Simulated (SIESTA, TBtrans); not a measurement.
## Green-function transport: 1,3-propanedithiolate between adatoms on two Ag(111) faces, 3 x 3 cell

Which level of theory is enough for the transmission of 1,3-propanedithiolate between adatoms on two Ag(111) faces, 3 x 3 cell? The current runs along the third cell vector; the first and last atoms are layers of the leads.

Method: PBE, numerical atomic orbitals (DZP), PseudoDojo norm-conserving files converted to PSML; other levels are named step by step, in the first sound run; inputs show where later runs differ, in SIESTA 5.4.2 and TBtrans 5.4.2.

### 1. The structure

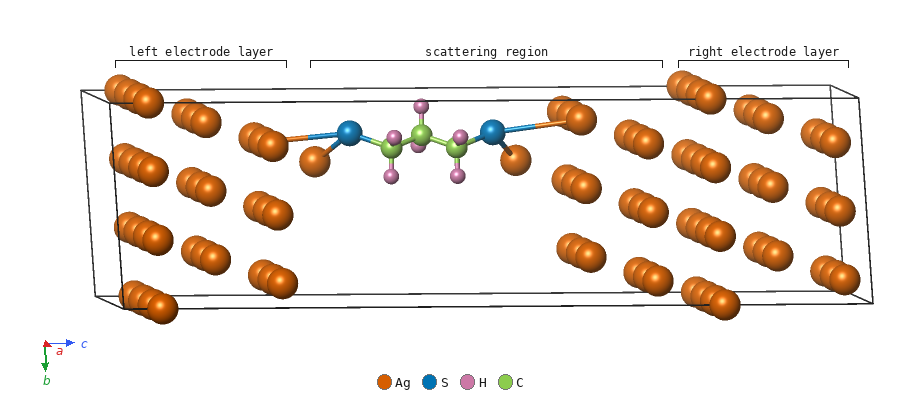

The starting structure, seen from the side, with the c axis across the page (silver orange, sulfur blue, hydrogen pink, carbon green). Some periodic images of atoms are drawn too.

The cell holds 85 atoms: 74 Ag, 2 S, 6 H and 3 C. Its edges and angles: a = 8.803 Å, b = 8.803 Å, c = 28.817 Å, α = 90.0°, β = 90.0°, γ = 60.0°. Regions: left electrode layer, 27 atoms (27 Ag); scattering region, 31 atoms (20 Ag, 2 S, 6 H and 3 C); right electrode layer, 27 atoms (27 Ag). The structure's axis is c.

Coordinates:

```cif
data_structure
_symmetry_space_group_name_H-M 'P 1'
_symmetry_Int_Tables_number 1
_cell_length_a 8.8035
_cell_length_b 8.8035
_cell_length_c 28.8173
_cell_angle_alpha 90.000
_cell_angle_beta 90.000
_cell_angle_gamma 60.000
_cell_volume 1934.16
loop_
_atom_site_label
_atom_site_type_symbol
_atom_site_fract_x
_atom_site_fract_y
_atom_site_fract_z
_atom_site_occupancy
Ag1 Ag 0.00000 0.00000 0.04157 1
Ag2 Ag 0.00000 0.33333 0.04157 1
Ag3 Ag 0.00000 0.66667 0.04157 1
Ag4 Ag 0.33333 0.00000 0.04157 1
Ag5 Ag 0.33333 0.33333 0.04157 1
Ag6 Ag 0.33333 0.66667 0.04157 1
Ag7 Ag 0.66667 0.00000 0.04157 1
Ag8 Ag 0.66667 0.33333 0.04157 1
Ag9 Ag 0.66667 0.66667 0.04157 1
Ag10 Ag 0.11111 0.11111 0.12472 1
Ag11 Ag 0.11111 0.44444 0.12472 1
Ag12 Ag 0.11111 0.77778 0.12472 1
Ag13 Ag 0.44444 0.11111 0.12472 1
Ag14 Ag 0.44444 0.44444 0.12472 1
Ag15 Ag 0.44444 0.77778 0.12472 1
Ag16 Ag 0.77778 0.11111 0.12472 1
Ag17 Ag 0.77778 0.44444 0.12472 1
Ag18 Ag 0.77778 0.77778 0.12472 1
Ag19 Ag 0.22222 0.22222 0.20786 1
Ag20 Ag 0.22222 0.55556 0.20786 1
Ag21 Ag 0.22222 0.88889 0.20786 1
Ag22 Ag 0.55556 0.22222 0.20786 1
Ag23 Ag 0.55556 0.55556 0.20786 1
Ag24 Ag 0.55556 0.88889 0.20786 1
Ag25 Ag 0.88889 0.22222 0.20786 1
Ag26 Ag 0.88889 0.55556 0.20786 1
Ag27 Ag 0.88889 0.88889 0.20786 1
Ag28 Ag 0.33333 0.33333 0.28269 1
S29 S 0.61771 0.17859 0.32134 1
H30 H 0.62607 0.38901 0.37254 1
H31 H 0.82717 0.18763 0.37267 1
C32 C 0.68437 0.24625 0.37337 1
H33 H 0.48370 0.24778 0.41685 1
C34 C 0.62690 0.18931 0.41686 1
H35 H 0.68472 0.04619 0.41686 1
C36 C 0.68437 0.24625 0.46034 1
H37 H 0.82717 0.18763 0.46104 1
H38 H 0.62607 0.38901 0.46117 1
S39 S 0.61770 0.17860 0.51237 1
Ag40 Ag 0.33333 0.33333 0.55102 1
Ag41 Ag 0.11111 0.11111 0.62585 1
Ag42 Ag 0.11111 0.44444 0.62585 1
Ag43 Ag 0.11111 0.77778 0.62585 1
Ag44 Ag 0.44444 0.11111 0.62585 1
Ag45 Ag 0.44444 0.44444 0.62585 1
Ag46 Ag 0.44444 0.77778 0.62585 1
Ag47 Ag 0.77778 0.11111 0.62585 1
Ag48 Ag 0.77778 0.44444 0.62585 1
Ag49 Ag 0.77778 0.77778 0.62585 1
Ag50 Ag 0.22222 0.22222 0.70899 1
Ag51 Ag 0.22222 0.55556 0.70899 1
Ag52 Ag 0.22222 0.88889 0.70899 1
Ag53 Ag 0.55556 0.22222 0.70899 1
Ag54 Ag 0.55556 0.55556 0.70899 1
Ag55 Ag 0.55556 0.88889 0.70899 1
Ag56 Ag 0.88889 0.22222 0.70899 1
Ag57 Ag 0.88889 0.55556 0.70899 1
Ag58 Ag 0.88889 0.88889 0.70899 1
Ag59 Ag 0.00000 0.00000 0.79214 1
Ag60 Ag 0.00000 0.33333 0.79214 1
Ag61 Ag 0.00000 0.66667 0.79214 1
Ag62 Ag 0.33333 0.00000 0.79214 1
Ag63 Ag 0.33333 0.33333 0.79214 1
Ag64 Ag 0.33333 0.66667 0.79214 1
Ag65 Ag 0.66667 0.00000 0.79214 1
Ag66 Ag 0.66667 0.33333 0.79214 1
Ag67 Ag 0.66667 0.66667 0.79214 1
Ag68 Ag 0.11111 0.11111 0.87528 1
Ag69 Ag 0.11111 0.44444 0.87528 1
Ag70 Ag 0.11111 0.77778 0.87528 1
Ag71 Ag 0.44444 0.11111 0.87528 1
Ag72 Ag 0.44444 0.44444 0.87528 1
Ag73 Ag 0.44444 0.77778 0.87528 1
Ag74 Ag 0.77778 0.11111 0.87528 1
Ag75 Ag 0.77778 0.44444 0.87528 1
Ag76 Ag 0.77778 0.77778 0.87528 1
Ag77 Ag 0.22222 0.22222 0.95843 1
Ag78 Ag 0.22222 0.55556 0.95843 1
Ag79 Ag 0.22222 0.88889 0.95843 1
Ag80 Ag 0.55556 0.22222 0.95843 1
Ag81 Ag 0.55556 0.55556 0.95843 1
Ag82 Ag 0.55556 0.88889 0.95843 1
Ag83 Ag 0.88889 0.22222 0.95843 1
Ag84 Ag 0.88889 0.55556 0.95843 1
Ag85 Ag 0.88889 0.88889 0.95843 1
```

### 2. The electrode

First the electrode alone: a periodic run of one principal layer, saved for the self-energies. Its Fermi level is the reference for all that follows.

File ELEC.fdf:

```
SystemLabel ELEC
NumberOfAtoms 27
NumberOfSpecies 4
%block ChemicalSpeciesLabel
  1 47 Ag
  2 16 S
  3 1 H
  4 6 C
%endblock ChemicalSpeciesLabel
LatticeConstant 1.0 Ang
%block LatticeVectors
  8.803479 0.000000 0.000000
  4.401740 7.624037 0.000000
  0.000000 0.000000 7.188011
%endblock LatticeVectors
AtomicCoordinatesFormat Ang
%block AtomicCoordinatesAndAtomicSpecies
  0.000000 0.000000 1.198002 1
  1.467247 2.541346 1.198002 1
  2.934493 5.082691 1.198002 1
  2.934493 0.000000 1.198002 1
  4.401740 2.541346 1.198002 1
  5.868986 5.082691 1.198002 1
  5.868986 0.000000 1.198002 1
  7.336233 2.541346 1.198002 1
  8.803479 5.082691 1.198002 1
  1.467247 0.847115 3.594005 1
  2.934493 3.388461 3.594005 1
  4.401740 5.929806 3.594005 1
  4.401740 0.847115 3.594005 1
  5.868986 3.388461 3.594005 1
  7.336233 5.929806 3.594005 1
  7.336233 0.847115 3.594005 1
  8.803479 3.388461 3.594005 1
  10.270726 5.929806 3.594005 1
  2.934493 1.694230 5.990009 1
  4.401740 4.235576 5.990009 1
  5.868986 6.776922 5.990009 1
  5.868986 1.694230 5.990009 1
  7.336233 4.235576 5.990009 1
  8.803479 6.776922 5.990009 1
  8.803479 1.694230 5.990009 1
  10.270726 4.235576 5.990009 1
  11.737973 6.776922 5.990009 1
%endblock AtomicCoordinatesAndAtomicSpecies
XC.Functional GGA
XC.Authors PBE
PAO.BasisSize DZP
PAO.EnergyShift 0.01 Ry
PAO.SplitNorm 0.15
Mesh.Cutoff 300 Ry
ElectronicTemperature 300 K
Spin non-polarized
MaxSCFIterations 200
SCF.MustConverge true
SCF.DM.Tolerance 0.0001
SCF.H.Tolerance 0.001 eV
SCF.Mixer.Method Pulay
SCF.Mixer.Weight 0.05
SCF.Mixer.History 10
WriteMullikenPop 1
%block kgrid.MonkhorstPack
  4 0 0 0.0
  0 4 0 0.0
  0 0 14 0.0
%endblock kgrid.MonkhorstPack
Diag.ParallelOverK true
TS.HS.Save true
TS.DE.Save true
```

Launch:

```sh
> OMP_NUM_THREADS=1 mpirun -n 8 siesta ELEC.fdf > dzp.lead.out
```

The log of the run:

```text
[set-up: chosen lines alone; mixer, timer, moment and ruler lines and repeats of a warning are left out throughout]
                           *  WELCOME TO SIESTA  *
reinit: Reading from file ELEC.fdf
reinit: System Label: ELEC
Semicore shell(s) with  8 electrons included in the valence for Ag
%block PAO.Basis                 # Define Basis set
# WARNING: This information might be incomplete!
Ag                    5                    # Species label, number of l-shells
 n=4   0   1                         # n, l, Nzeta
   2.481
   1.000
 n=5   0   2                         # n, l, Nzeta
   6.899      5.057
   1.000      1.000
 n=4   1   1                         # n, l, Nzeta
   2.799
   1.000
 n=5   1   1                         # n, l, Nzeta
   6.899
   1.000
 n=4   2   2                         # n, l, Nzeta
   4.369      2.859
   1.000      1.000
S                     2                    # Species label, number of l-shells
 n=3   0   2                         # n, l, Nzeta
   4.449      3.085
   1.000      1.000
 n=3   1   2 P   1                   # n, l, Nzeta, Polarization, NzetaPol
   5.501      3.851
   1.000      1.000
H                     1                    # Species label, number of l-shells
 n=1   0   2 P   1                   # n, l, Nzeta, Polarization, NzetaPol
   5.233      3.529
   1.000      1.000
C                     2                    # Species label, number of l-shells
 n=2   0   2                         # n, l, Nzeta
   4.484      3.048
   1.000      1.000
 n=2   1   2 P   1                   # n, l, Nzeta, Polarization, NzetaPol
   5.436      3.692
   1.000      1.000
%endblock PAO.Basis
siesta: System type = bulk
initatomlists: Number of atoms, orbitals, and projectors:     27   513   486
redata: Spin configuration                          = none
redata: Mesh Cutoff                                 =   300.0000 Ry
redata: Max. number of SCF Iter                     =      200
Total number of electrons:   513.000000
siesta: k-grid: Number of k-points = 124
Attempting to read DM from file... Failed...
InitMesh: MESH = 80 x 80 x 80 = 512000
InitMesh: Mesh cutoff (required, used) =   300.000   304.307 Ry
[...]
iscf     Eharris(eV)        E_KS(eV)     FreeEng(eV)     dDmax    Ef(eV) dHmax(eV)
   scf:    1  -113490.565875  -113745.618440  -113745.649435  1.348022 -0.297098 13.178174
   scf:    2  -113805.697556  -113776.402148  -113776.429176  0.179112 -0.591926 11.364503
   scf:    3  -113899.575202  -113862.555755  -113862.575994  0.856487 -1.971207  0.553340
   scf:    4  -113860.385913  -113861.917160  -113861.936144  0.086342 -2.135442  0.998145
   scf:    5  -113863.091012  -113862.679630  -113862.700105  0.110017 -2.174027  0.153394
   scf:    6  -113862.673597  -113862.686042  -113862.706696  0.010924 -2.133110  0.087579
   scf:    7  -113862.690194  -113862.688203  -113862.708831  0.001418 -2.135108  0.066568
   scf:    8  -113862.689049  -113862.688631  -113862.709251  0.000418 -2.135389  0.061892
   scf:    9  -113862.692566  -113862.691309  -113862.711844  0.004404 -2.140502  0.002540
mix: Pulay -- inversion failed, > SVD [rank/size] 3 / 8
   scf:   10  -113862.691317  -113862.691313  -113862.711847  0.000055 -2.140695  0.001316
   scf:   11  -113862.691314  -113862.691314  -113862.711848  0.000016 -2.140700  0.001166
   scf:   12  -113862.691315  -113862.691314  -113862.711848  0.000016 -2.140686  0.001101
   scf:   13  -113862.691320  -113862.691317  -113862.711849  0.000111 -2.140726  0.000035
   scf:   14  -113862.691317  -113862.691317  -113862.711849  0.000001 -2.140726  0.000032
SCF Convergence by DM+H criterion
max |DM_out - DM_in|         :     0.0000005813
max |H_out - H_in|      (eV) :     0.0000322495
SCF cycle converged after 14 iterations
[...]
siesta: E_KS(eV) =          -113862.6913
[...]
Max    0.004769    constrained
[...]
siesta: Final energy (eV):
siesta:  Band Struct. =  -16264.603483
siesta:       Kinetic =   38908.232944
siesta:       Hartree =   26826.377170
siesta:         Edftu =       0.000000
siesta:       Eso     =       0.000000
siesta:    Ext. field =       0.000000
siesta:         Exch. =  -16076.765869
siesta:         Corr. =    -930.700429
siesta:     Bulk bias =       0.000000
siesta:   Exch.-corr. =  -17007.466298
siesta:  Ion-electron =  -94591.331994
siesta:       Ion-ion =  -67998.503140
siesta:       Ekinion =       0.000000
siesta: D3 dispersion =       0.000000
siesta:         Total = -113862.691317
siesta:         Fermi =      -2.140726
[...]
WARNING: BASIS_ENTHALPY and BASIS_HARRIS_ENTHALPY files are deprecated. They will be removed in future releases.
[...]
Mulliken Atomic Populations:
Atom #   charge [q] valence [e]  Species
     1    -0.000018   19.000018  Ag
     2    -0.000019   19.000019  Ag
     3    -0.000019   19.000019  Ag
     4    -0.000019   19.000019  Ag
     5     0.000092   18.999908  Ag
     6    -0.000019   19.000019  Ag
     7    -0.000019   19.000019  Ag
     8    -0.000019   19.000019  Ag
     9     0.000123   18.999877  Ag
    10    -0.000256   19.000256  Ag
    11     0.000174   18.999826  Ag
    12    -0.000256   19.000256  Ag
    13     0.000174   18.999826  Ag
    14     0.000174   18.999826  Ag
    15     0.000075   18.999925  Ag
    16    -0.000256   19.000256  Ag
    17     0.000075   18.999925  Ag
    18     0.000075   18.999925  Ag
    19     0.000029   18.999971  Ag
    20     0.000029   18.999971  Ag
    21    -0.000067   19.000067  Ag
    22     0.000029   18.999971  Ag
    23     0.000018   18.999982  Ag
    24     0.000018   18.999982  Ag
    25    -0.000067   19.000067  Ag
    26     0.000018   18.999982  Ag
    27    -0.000067   19.000067  Ag
--------------------
 Total     0.000000
[...]
Job completed
Job completed
```

Run time: 2.3 min. Hardware: 8 MPI ranks of Arm Neoverse V2, shared host; peak memory 2.1 GiB.

Numbers from this step:

```
free energy                                    : -113862.7118 eV
Fermi energy                                   : -2.141 eV
orbitals                                       : 513
largest coupling past the next principal layer : 0 eV
```

SIESTA lists orbital radii in bohr. The longest on the lead's atoms, 6.90 bohr, is 3.65 Å, so two such orbitals overlap up to 7.30 Å; the nearest atoms of layers two apart are 9.73 Å apart. The projectors of the pseudopotentials let the Hamiltonian reach a little farther than the overlap.

The open system couples each principal layer to its neighbours alone. The stored Hamiltonian has no element past the next layer.

[end of part 1 of 3]

[Logs are printed without paths, hosts, clocks, repeated set-up lines and the standing remarks that a program may print on its own settings, such as how far it seeks lower states.]

[Hosts, paths, dates, database ids (printed as entryN), source tags and the programs' standing remarks are cut or masked in the printed files.]

[The hand estimate by Mott's formula is printed only where it lies within 25 % of the full integral.]
